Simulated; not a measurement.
**Run report: GeHCl3, molecular dynamics (part 1 of 5)**

System: GeHCl3.
Method: RHF/def2-SVP.

It belongs to a series of runs on one base structure; here: dynamics from the last frame of an earlier run.

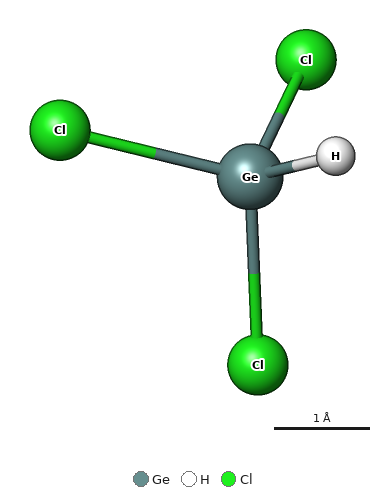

**Figure 1.** The input geometry (ball-and-stick view, seen at a tilt). Sticks mark near contacts. Bond lengths as drawn: Cl–Ge 2.09 to 2.17 Å and Ge–H 1.52 Å.

Summary

- outcome: finished
- mean temperature over the second half: 352 K
- trajectory: 166 steps, 83 fs
- ensemble: nvt_langevin
- temperature in the input: 300.0 K
- time step: 0.5 fs
- potential energy (last step): −93984.7633 eV
- mean-field energy (last step): −93984.7633 eV
- largest force (length of the vector) (last step): 1.909 eV/Å
- hardware: 2 threads of Arm Neoverse V1, 24 GiB of memory available, shared host
- wall time: 3 min (CPU time 5.7 min)
- peak memory: 0.19 GiB

Notes

So short a trajectory is not equilibrated. The logged temperature at the start can lie below the typed one, since it is counted over all degrees of freedom.

Input file
```yaml
crystal:
  periodic: [false, false, false]
  atoms:
    - { symbol: Ge, position_ang: [-0.036072, 0.004842, 0.003804] }
    - { symbol: H, position_ang: [-0.030379, 0.024793, 1.523778] }
    - { symbol: Cl, position_ang: [2.001196, -0.130571, -0.647918] }
    - { symbol: Cl, position_ang: [-0.918997, 1.731945, -0.775723] }
    - { symbol: Cl, position_ang: [-1.171631, -1.667015, -0.781627] }
basis:
  gaussian: { orbitals: def2-SVP }
hamiltonian:
  xc: hf
md:
  timestep: 0.5
  n_steps: 166
  ensemble: nvt_langevin
  temperature: 300.0
  initial_velocities: maxwell_boltzmann
  seed: 529751
  friction: 0.01
```

Launch command:
```bash
dft run input.yaml --threads 2 --pin off --max-ram 3072MiB --backend cpu --events-out ev --progress --plain --runs-dir out
```

Log
```
Engine: dft, aarch64-unknown-linux-gnu
Functional definition: HF
  exchange = exact_x
  correlation = 0
897 factors; integrals over basis functions are off by at most 3.5e-4 eV
mean field evaluation 1: about -93983.3446 eV, gradient 2.2e1 eV
mean field evaluation 2: about -93983.3690 eV, gradient 2.2e1 eV
mean field evaluation 4: about -93984.8981 eV, gradient 1.9e0 eV
mean field evaluation 8: about -93984.9136 eV, gradient 1.1e-4 eV
mean field -93984.91360758 eV, -3453.8818698162 hartree, gradient 2.3e-5 eV, S^2 0.000000; 0 other end points of the search recorded, 0 dependent functions left out
the calculation of the forces begins
reference -93984.91360758 eV, -3453.8818698162 hartree; 42, 42 occupied and 49, 49 virtual orbitals, 897 factors
md step     0: t =     0.00 fs  T =   240.0 K  F+E_penalty+E_count = -93984.91360758 eV  E_kin = 0.155112 eV  (32 SCF iters)
these checks for a lower state are left out or cut short: starts, cluster_reference, orbital_swaps, neighbouring_geometries, increment
897 factors; integrals over basis functions are off by at most 3.4e-4 eV
mean field evaluation 16: about -93984.9143 eV, gradient 8.7e-6 eV
mean field -93984.91431536 eV, -3453.8818958264 hartree, gradient 1.1e-5 eV, S^2 0.000000; 0 other end points of the search recorded, 0 dependent functions left out
the calculation of the forces begins
reference -93984.91431536 eV, -3453.8818958264 hartree; 42, 42 occupied and 49, 49 virtual orbitals, 897 factors
md step     1: t =     0.50 fs  T =   273.2 K  F+E_penalty+E_count = -93984.91431536 eV  E_kin = 0.176556 eV  (27 SCF iters)
[... from here on the SCF iterations and repeated set-up lines of each step are left out, up to the last step ...]
md step     2: t =     1.00 fs  T =   259.6 K  F+E_penalty+E_count = -93984.91323857 eV  E_kin = 0.167799 eV  (27 SCF iters)
md step     3: t =     1.50 fs  T =   243.9 K  F+E_penalty+E_count = -93984.91062537 eV  E_kin = 0.157634 eV  (26 SCF iters)
md step     4: t =     2.00 fs  T =   240.7 K  F+E_penalty+E_count = -93984.90664194 eV  E_kin = 0.155581 eV  (27 SCF iters)
md step     5: t =     2.50 fs  T =   240.6 K  F+E_penalty+E_count = -93984.90181665 eV  E_kin = 0.155475 eV  (26 SCF iters)
md step     6: t =     3.00 fs  T =   237.1 K  F+E_penalty+E_count = -93984.89723299 eV  E_kin = 0.153240 eV  (27 SCF iters)
md step     7: t =     3.50 fs  T =   251.9 K  F+E_penalty+E_count = -93984.89356247 eV  E_kin = 0.162818 eV  (26 SCF iters)
md step     8: t =     4.00 fs  T =   265.7 K  F+E_penalty+E_count = -93984.89072729 eV  E_kin = 0.171693 eV  (27 SCF iters)
md step     9: t =     4.50 fs  T =   275.0 K  F+E_penalty+E_count = -93984.88813521 eV  E_kin = 0.177709 eV  (26 SCF iters)
md step    10: t =     5.00 fs  T =   291.5 K  F+E_penalty+E_count = -93984.88519994 eV  E_kin = 0.188417 eV  (27 SCF iters)
md step    11: t =     5.50 fs  T =   270.2 K  F+E_penalty+E_count = -93984.88249846 eV  E_kin = 0.174629 eV  (26 SCF iters)
md step    12: t =     6.00 fs  T =   265.3 K  F+E_penalty+E_count = -93984.88056148 eV  E_kin = 0.171464 eV  (27 SCF iters)
md step    13: t =     6.50 fs  T =   243.7 K  F+E_penalty+E_count = -93984.87853351 eV  E_kin = 0.157536 eV  (26 SCF iters)
md step    14: t =     7.00 fs  T =   241.8 K  F+E_penalty+E_count = -93984.87622591 eV  E_kin = 0.156307 eV  (27 SCF iters)
md step    15: t =     7.50 fs  T =   244.4 K  F+E_penalty+E_count = -93984.87385874 eV  E_kin = 0.157930 eV  (26 SCF iters)
md step    16: t =     8.00 fs  T =   239.0 K  F+E_penalty+E_count = -93984.87168609 eV  E_kin = 0.154445 eV  (27 SCF iters)
md step    17: t =     8.50 fs  T =   231.4 K  F+E_penalty+E_count = -93984.86967009 eV  E_kin = 0.149569 eV  (27 SCF iters)
md step    18: t =     9.00 fs  T =   251.3 K  F+E_penalty+E_count = -93984.86820942 eV  E_kin = 0.162396 eV  (26 SCF iters)
md step    19: t =     9.50 fs  T =   257.6 K  F+E_penalty+E_count = -93984.86741383 eV  E_kin = 0.166484 eV  (27 SCF iters)
md step    20: t =    10.00 fs  T =   245.3 K  F+E_penalty+E_count = -93984.86715261 eV  E_kin = 0.158522 eV  (27 SCF iters)
md step    21: t =    10.50 fs  T =   242.2 K  F+E_penalty+E_count = -93984.86751283 eV  E_kin = 0.156554 eV  (26 SCF iters)
md step    22: t =    11.00 fs  T =   251.1 K  F+E_penalty+E_count = -93984.86839175 eV  E_kin = 0.162258 eV  (27 SCF iters)
md step    23: t =    11.50 fs  T =   253.5 K  F+E_penalty+E_count = -93984.87005603 eV  E_kin = 0.163827 eV  (33 SCF iters)
md step    24: t =    12.00 fs  T =   250.1 K  F+E_penalty+E_count = -93984.87216911 eV  E_kin = 0.161609 eV  (26 SCF iters)
md step    25: t =    12.50 fs  T =   280.0 K  F+E_penalty+E_count = -93984.87458798 eV  E_kin = 0.180975 eV  (27 SCF iters)
md step    26: t =    13.00 fs  T =   259.1 K  F+E_penalty+E_count = -93984.87765963 eV  E_kin = 0.167431 eV  (27 SCF iters)
md step    27: t =    13.50 fs  T =   273.5 K  F+E_penalty+E_count = -93984.88091091 eV  E_kin = 0.176761 eV  (28 SCF iters)
md step    28: t =    14.00 fs  T =   282.0 K  F+E_penalty+E_count = -93984.88409157 eV  E_kin = 0.182242 eV  (26 SCF iters)
md step    29: t =    14.50 fs  T =   288.5 K  F+E_penalty+E_count = -93984.88752910 eV  E_kin = 0.186439 eV  (27 SCF iters)
md step    30: t =    15.00 fs  T =   278.0 K  F+E_penalty+E_count = -93984.89089688 eV  E_kin = 0.179672 eV  (26 SCF iters)
md step    31: t =    15.50 fs  T =   289.7 K  F+E_penalty+E_count = -93984.89379232 eV  E_kin = 0.187229 eV  (27 SCF iters)
md step    32: t =    16.00 fs  T =   328.3 K  F+E_penalty+E_count = -93984.89635846 eV  E_kin = 0.212164 eV  (28 SCF iters)
md step    33: t =    16.50 fs  T =   324.9 K  F+E_penalty+E_count = -93984.89862690 eV  E_kin = 0.210004 eV  (27 SCF iters)
md step    34: t =    17.00 fs  T =   304.3 K  F+E_penalty+E_count = -93984.90052049 eV  E_kin = 0.196676 eV  (28 SCF iters)
md step    35: t =    17.50 fs  T =   296.5 K  F+E_penalty+E_count = -93984.90175948 eV  E_kin = 0.191645 eV  (27 SCF iters)
md step    36: t =    18.00 fs  T =   304.0 K  F+E_penalty+E_count = -93984.90269131 eV  E_kin = 0.196478 eV  (27 SCF iters)
md step    37: t =    18.50 fs  T =   303.9 K  F+E_penalty+E_count = -93984.90377473 eV  E_kin = 0.196437 eV  (27 SCF iters)
md step    38: t =    19.00 fs  T =   310.0 K  F+E_penalty+E_count = -93984.90456293 eV  E_kin = 0.200366 eV  (28 SCF iters)
md step    39: t =    19.50 fs  T =   297.9 K  F+E_penalty+E_count = -93984.90525280 eV  E_kin = 0.192538 eV  (28 SCF iters)
md step    40: t =    20.00 fs  T =   311.1 K  F+E_penalty+E_count = -93984.90635059 eV  E_kin = 0.201096 eV  (28 SCF iters)
md step    41: t =    20.50 fs  T =   335.5 K  F+E_penalty+E_count = -93984.90733926 eV  E_kin = 0.216803 eV  (28 SCF iters)
md step    42: t =    21.00 fs  T =   342.9 K  F+E_penalty+E_count = -93984.90755324 eV  E_kin = 0.221586 eV  (27 SCF iters)
md step    43: t =    21.50 fs  T =   343.7 K  F+E_penalty+E_count = -93984.90654281 eV  E_kin = 0.222141 eV  (27 SCF iters)
md step    44: t =    22.00 fs  T =   349.8 K  F+E_penalty+E_count = -93984.90359118 eV  E_kin = 0.226086 eV  (25 SCF iters)
md step    45: t =    22.50 fs  T =   308.2 K  F+E_penalty+E_count = -93984.89868805 eV  E_kin = 0.199201 eV  (26 SCF iters)
md step    46: t =    23.00 fs  T =   278.0 K  F+E_penalty+E_count = -93984.89298958 eV  E_kin = 0.179640 eV  (25 SCF iters)
md step    47: t =    23.50 fs  T =   260.4 K  F+E_penalty+E_count = -93984.88732956 eV  E_kin = 0.168294 eV  (27 SCF iters)
md step    48: t =    24.00 fs  T =   242.2 K  F+E_penalty+E_count = -93984.88169695 eV  E_kin = 0.156540 eV  (33 SCF iters)
md step    49: t =    24.50 fs  T =   260.5 K  F+E_penalty+E_count = -93984.87630094 eV  E_kin = 0.168368 eV  (26 SCF iters)
md step    50: t =    25.00 fs  T =   278.7 K  F+E_penalty+E_count = -93984.87139994 eV  E_kin = 0.180108 eV  (28 SCF iters)
md step    51: t =    25.50 fs  T =   268.2 K  F+E_penalty+E_count = -93984.86712053 eV  E_kin = 0.173317 eV  (27 SCF iters)
md step    52: t =    26.00 fs  T =   260.6 K  F+E_penalty+E_count = -93984.86395511 eV  E_kin = 0.168447 eV  (29 SCF iters)
md step    53: t =    26.50 fs  T =   251.8 K  F+E_penalty+E_count = -93984.86244655 eV  E_kin = 0.162718 eV  (28 SCF iters)
md step    54: t =    27.00 fs  T =   260.4 K  F+E_penalty+E_count = -93984.86192037 eV  E_kin = 0.168266 eV  (28 SCF iters)
md step    55: t =    27.50 fs  T =   240.9 K  F+E_penalty+E_count = -93984.86115589 eV  E_kin = 0.155704 eV  (27 SCF iters)
md step    56: t =    28.00 fs  T =   249.1 K  F+E_penalty+E_count = -93984.86009981 eV  E_kin = 0.160977 eV  (27 SCF iters)
md step    57: t =    28.50 fs  T =   231.1 K  F+E_penalty+E_count = -93984.85801139 eV  E_kin = 0.149330 eV  (26 SCF iters)
md step    58: t =    29.00 fs  T =   219.7 K  F+E_penalty+E_count = -93984.85434037 eV  E_kin = 0.141967 eV  (27 SCF iters)
md step    59: t =    29.50 fs  T =   216.7 K  F+E_penalty+E_count = -93984.84918458 eV  E_kin = 0.140059 eV  (27 SCF iters)
md step    60: t =    30.00 fs  T =   212.4 K  F+E_penalty+E_count = -93984.84252817 eV  E_kin = 0.137265 eV  (25 SCF iters)
md step    61: t =    30.50 fs  T =   213.8 K  F+E_penalty+E_count = -93984.83412496 eV  E_kin = 0.138154 eV  (25 SCF iters)
md step    62: t =    31.00 fs  T =   225.7 K  F+E_penalty+E_count = -93984.82492081 eV  E_kin = 0.145882 eV  (25 SCF iters)
md step    63: t =    31.50 fs  T =   224.6 K  F+E_penalty+E_count = -93984.81604655 eV  E_kin = 0.145175 eV  (26 SCF iters)
md step    64: t =    32.00 fs  T =   237.8 K  F+E_penalty+E_count = -93984.80843002 eV  E_kin = 0.153685 eV  (27 SCF iters)
md step    65: t =    32.50 fs  T =   238.8 K  F+E_penalty+E_count = -93984.80332188 eV  E_kin = 0.154305 eV  (27 SCF iters)
md step    66: t =    33.00 fs  T =   226.6 K  F+E_penalty+E_count = -93984.80195215 eV  E_kin = 0.146483 eV  (27 SCF iters)
md step    67: t =    33.50 fs  T =   237.4 K  F+E_penalty+E_count = -93984.80436666 eV  E_kin = 0.153416 eV  (26 SCF iters)
md step    68: t =    34.00 fs  T =   203.2 K  F+E_penalty+E_count = -93984.80847058 eV  E_kin = 0.131336 eV  (27 SCF iters)
md step    69: t =    34.50 fs  T =   200.1 K  F+E_penalty+E_count = -93984.81328016 eV  E_kin = 0.129323 eV  (25 SCF iters)
md step    70: t =    35.00 fs  T =   210.7 K  F+E_penalty+E_count = -93984.81838942 eV  E_kin = 0.136203 eV  (25 SCF iters)
md step    71: t =    35.50 fs  T =   212.7 K  F+E_penalty+E_count = -93984.82304459 eV  E_kin = 0.137436 eV  (25 SCF iters)
md step    72: t =    36.00 fs  T =   218.6 K  F+E_penalty+E_count = -93984.82645454 eV  E_kin = 0.141313 eV  (25 SCF iters)
md step    73: t =    36.50 fs  T =   236.3 K  F+E_penalty+E_count = -93984.82810462 eV  E_kin = 0.152698 eV  (32 SCF iters)
md step    74: t =    37.00 fs  T =   204.9 K  F+E_penalty+E_count = -93984.82791715 eV  E_kin = 0.132455 eV  (25 SCF iters)
md step    75: t =    37.50 fs  T =   209.3 K  F+E_penalty+E_count = -93984.82588561 eV  E_kin = 0.135252 eV  (25 SCF iters)
md step    76: t =    38.00 fs  T =   191.7 K  F+E_penalty+E_count = -93984.82284241 eV  E_kin = 0.123916 eV  (25 SCF iters)
md step    77: t =    38.50 fs  T =   181.7 K  F+E_penalty+E_count = -93984.82001501 eV  E_kin = 0.117435 eV  (26 SCF iters)
md step    78: t =    39.00 fs  T =   172.5 K  F+E_penalty+E_count = -93984.81820283 eV  E_kin = 0.111479 eV  (25 SCF iters)
md step    79: t =    39.50 fs  T =   192.4 K  F+E_penalty+E_count = -93984.81821588 eV  E_kin = 0.124324 eV  (27 SCF iters)
md step    80: t =    40.00 fs  T =   184.5 K  F+E_penalty+E_count = -93984.82057863 eV  E_kin = 0.119228 eV  (27 SCF iters)
md step    81: t =    40.50 fs  T =   187.8 K  F+E_penalty+E_count = -93984.82632947 eV  E_kin = 0.121368 eV  (27 SCF iters)
md step    82: t =    41.00 fs  T =   201.6 K  F+E_penalty+E_count = -93984.83544481 eV  E_kin = 0.130308 eV  (27 SCF iters)
md step    83: t =    41.50 fs  T =   220.2 K  F+E_penalty+E_count = -93984.84723775 eV  E_kin = 0.142308 eV  (27 SCF iters)
md step    84: t =    42.00 fs  T =   274.5 K  F+E_penalty+E_count = -93984.86050321 eV  E_kin = 0.177427 eV  (26 SCF iters)
md step    85: t =    42.50 fs  T =   303.2 K  F+E_penalty+E_count = -93984.87296066 eV  E_kin = 0.195927 eV  (32 SCF iters)
md step    86: t =    43.00 fs  T =   353.5 K  F+E_penalty+E_count = -93984.88290725 eV  E_kin = 0.228482 eV  (32 SCF iters)
md step    87: t =    43.50 fs  T =   339.0 K  F+E_penalty+E_count = -93984.88826941 eV  E_kin = 0.219064 eV  (33 SCF iters)
md step    88: t =    44.00 fs  T =   325.7 K  F+E_penalty+E_count = -93984.88804610 eV  E_kin = 0.210521 eV  (32 SCF iters)
md step    89: t =    44.50 fs  T =   332.5 K  F+E_penalty+E_count = -93984.88302034 eV  E_kin = 0.214917 eV  (33 SCF iters)
md step    90: t =    45.00 fs  T =   325.6 K  F+E_penalty+E_count = -93984.87519699 eV  E_kin = 0.210453 eV  (33 SCF iters)
md step    91: t =    45.50 fs  T =   321.2 K  F+E_penalty+E_count = -93984.86673225 eV  E_kin = 0.207579 eV  (33 SCF iters)
md step    92: t =    46.00 fs  T =   302.0 K  F+E_penalty+E_count = -93984.86100247 eV  E_kin = 0.195186 eV  (32 SCF iters)
md step    93: t =    46.50 fs  T =   282.8 K  F+E_penalty+E_count = -93984.85955143 eV  E_kin = 0.182785 eV  (33 SCF iters)
md step    94: t =    47.00 fs  T =   286.6 K  F+E_penalty+E_count = -93984.86265952 eV  E_kin = 0.185211 eV  (33 SCF iters)
md step    95: t =    47.50 fs  T =   286.9 K  F+E_penalty+E_count = -93984.86802958 eV  E_kin = 0.185448 eV  (32 SCF iters)
md step    96: t =    48.00 fs  T =   317.6 K  F+E_penalty+E_count = -93984.87377100 eV  E_kin = 0.205254 eV  (32 SCF iters)
md step    97: t =    48.50 fs  T =   337.5 K  F+E_penalty+E_count = -93984.87787321 eV  E_kin = 0.218117 eV  (32 SCF iters)
md step    98: t =    49.00 fs  T =   334.9 K  F+E_penalty+E_count = -93984.87813739 eV  E_kin = 0.216471 eV  (32 SCF iters)
md step    99: t =    49.50 fs  T =   314.2 K  F+E_penalty+E_count = -93984.87379416 eV  E_kin = 0.203061 eV  (32 SCF iters)
md step   100: t =    50.00 fs  T =   310.8 K  F+E_penalty+E_count = -93984.86395802 eV  E_kin = 0.200893 eV  (33 SCF iters)
md step   101: t =    50.50 fs  T =   278.1 K  F+E_penalty+E_count = -93984.84927981 eV  E_kin = 0.179722 eV  (33 SCF iters)
md step   102: t =    51.00 fs  T =   270.0 K  F+E_penalty+E_count = -93984.83188718 eV  E_kin = 0.174481 eV  (33 SCF iters)
md step   103: t =    51.50 fs  T =   228.3 K  F+E_penalty+E_count = -93984.81417427 eV  E_kin = 0.147558 eV  (32 SCF iters)
md step   104: t =    52.00 fs  T =   232.9 K  F+E_penalty+E_count = -93984.79882979 eV  E_kin = 0.150499 eV  (27 SCF iters)
md step   105: t =    52.50 fs  T =   220.3 K  F+E_penalty+E_count = -93984.78772828 eV  E_kin = 0.142372 eV  (27 SCF iters)
md step   106: t =    53.00 fs  T =   220.1 K  F+E_penalty+E_count = -93984.78181187 eV  E_kin = 0.142274 eV  (26 SCF iters)
md step   107: t =    53.50 fs  T =   217.4 K  F+E_penalty+E_count = -93984.78068845 eV  E_kin = 0.140495 eV  (26 SCF iters)
md step   108: t =    54.00 fs  T =   202.6 K  F+E_penalty+E_count = -93984.78460919 eV  E_kin = 0.130943 eV  (26 SCF iters)
md step   109: t =    54.50 fs  T =   210.1 K  F+E_penalty+E_count = -93984.79183647 eV  E_kin = 0.135780 eV  (26 SCF iters)
md step   110: t =    55.00 fs  T =   232.1 K  F+E_penalty+E_count = -93984.80104434 eV  E_kin = 0.149979 eV  (25 SCF iters)
md step   111: t =    55.50 fs  T =   265.7 K  F+E_penalty+E_count = -93984.81122660 eV  E_kin = 0.171701 eV  (33 SCF iters)
md step   112: t =    56.00 fs  T =   299.3 K  F+E_penalty+E_count = -93984.81997111 eV  E_kin = 0.193432 eV  (32 SCF iters)
md step   113: t =    56.50 fs  T =   332.0 K  F+E_penalty+E_count = -93984.82558353 eV  E_kin = 0.214550 eV  (32 SCF iters)
md step   114: t =    57.00 fs  T =   322.5 K  F+E_penalty+E_count = -93984.82645255 eV  E_kin = 0.208419 eV  (33 SCF iters)
md step   115: t =    57.50 fs  T =   290.4 K  F+E_penalty+E_count = -93984.82261326 eV  E_kin = 0.187698 eV  (33 SCF iters)
md step   116: t =    58.00 fs  T =   305.2 K  F+E_penalty+E_count = -93984.81521076 eV  E_kin = 0.197252 eV  (33 SCF iters)
md step   117: t =    58.50 fs  T =   294.1 K  F+E_penalty+E_count = -93984.80432519 eV  E_kin = 0.190058 eV  (32 SCF iters)
md step   118: t =    59.00 fs  T =   266.8 K  F+E_penalty+E_count = -93984.79203615 eV  E_kin = 0.172436 eV  (32 SCF iters)
md step   119: t =    59.50 fs  T =   280.2 K  F+E_penalty+E_count = -93984.78120837 eV  E_kin = 0.181118 eV  (27 SCF iters)
md step   120: t =    60.00 fs  T =   257.3 K  F+E_penalty+E_count = -93984.77730210 eV  E_kin = 0.166275 eV  (27 SCF iters)
md step   121: t =    60.50 fs  T =   271.0 K  F+E_penalty+E_count = -93984.78396422 eV  E_kin = 0.175146 eV  (27 SCF iters)
md step   122: t =    61.00 fs  T =   292.5 K  F+E_penalty+E_count = -93984.79868029 eV  E_kin = 0.189012 eV  (26 SCF iters)
md step   123: t =    61.50 fs  T =   337.7 K  F+E_penalty+E_count = -93984.81988766 eV  E_kin = 0.218282 eV  (33 SCF iters)
md step   124: t =    62.00 fs  T =   371.4 K  F+E_penalty+E_count = -93984.84316030 eV  E_kin = 0.240038 eV  (32 SCF iters)
md step   125: t =    62.50 fs  T =   418.1 K  F+E_penalty+E_count = -93984.86412847 eV  E_kin = 0.270228 eV  (32 SCF iters)
md step   126: t =    63.00 fs  T =   459.2 K  F+E_penalty+E_count = -93984.87992216 eV  E_kin = 0.296774 eV  (33 SCF iters)
md step   127: t =    63.50 fs  T =   482.6 K  F+E_penalty+E_count = -93984.88769018 eV  E_kin = 0.311903 eV  (32 SCF iters)
md step   128: t =    64.00 fs  T =   478.0 K  F+E_penalty+E_count = -93984.88634692 eV  E_kin = 0.308925 eV  (33 SCF iters)
md step   129: t =    64.50 fs  T =   445.0 K  F+E_penalty+E_count = -93984.87712843 eV  E_kin = 0.287601 eV  (33 SCF iters)
md step   130: t =    65.00 fs  T =   414.1 K  F+E_penalty+E_count = -93984.86319393 eV  E_kin = 0.267616 eV  (33 SCF iters)
md step   131: t =    65.50 fs  T =   379.9 K  F+E_penalty+E_count = -93984.84766267 eV  E_kin = 0.245549 eV  (32 SCF iters)
md step   132: t =    66.00 fs  T =   375.5 K  F+E_penalty+E_count = -93984.83250474 eV  E_kin = 0.242697 eV  (33 SCF iters)
md step   133: t =    66.50 fs  T =   331.2 K  F+E_penalty+E_count = -93984.82057264 eV  E_kin = 0.214087 eV  (25 SCF iters)
md step   134: t =    67.00 fs  T =   308.6 K  F+E_penalty+E_count = -93984.81391181 eV  E_kin = 0.199454 eV  (25 SCF iters)
md step   135: t =    67.50 fs  T =   332.0 K  F+E_penalty+E_count = -93984.81308083 eV  E_kin = 0.214599 eV  (28 SCF iters)
md step   136: t =    68.00 fs  T =   333.4 K  F+E_penalty+E_count = -93984.81820461 eV  E_kin = 0.215463 eV  (27 SCF iters)
md step   137: t =    68.50 fs  T =   332.3 K  F+E_penalty+E_count = -93984.82822510 eV  E_kin = 0.214782 eV  (27 SCF iters)
md step   138: t =    69.00 fs  T =   382.6 K  F+E_penalty+E_count = -93984.84253885 eV  E_kin = 0.247257 eV  (27 SCF iters)
md step   139: t =    69.50 fs  T =   407.3 K  F+E_penalty+E_count = -93984.85872286 eV  E_kin = 0.263247 eV  (33 SCF iters)
md step   140: t =    70.00 fs  T =   412.0 K  F+E_penalty+E_count = -93984.87318464 eV  E_kin = 0.266278 eV  (32 SCF iters)
md step   141: t =    70.50 fs  T =   452.1 K  F+E_penalty+E_count = -93984.88416679 eV  E_kin = 0.292183 eV  (33 SCF iters)
md step   142: t =    71.00 fs  T =   482.9 K  F+E_penalty+E_count = -93984.88937362 eV  E_kin = 0.312087 eV  (32 SCF iters)
md step   143: t =    71.50 fs  T =   473.2 K  F+E_penalty+E_count = -93984.88676065 eV  E_kin = 0.305861 eV  (33 SCF iters)
md step   144: t =    72.00 fs  T =   452.4 K  F+E_penalty+E_count = -93984.87591169 eV  E_kin = 0.292403 eV  (33 SCF iters)
md step   145: t =    72.50 fs  T =   430.0 K  F+E_penalty+E_count = -93984.85721272 eV  E_kin = 0.277891 eV  (32 SCF iters)
md step   146: t =    73.00 fs  T =   397.0 K  F+E_penalty+E_count = -93984.83347234 eV  E_kin = 0.256556 eV  (33 SCF iters)
md step   147: t =    73.50 fs  T =   380.9 K  F+E_penalty+E_count = -93984.80858993 eV  E_kin = 0.246150 eV  (33 SCF iters)
md step   148: t =    74.00 fs  T =   372.4 K  F+E_penalty+E_count = -93984.78635424 eV  E_kin = 0.240688 eV  (32 SCF iters)
md step   149: t =    74.50 fs  T =   341.2 K  F+E_penalty+E_count = -93984.77063927 eV  E_kin = 0.220489 eV  (27 SCF iters)
```
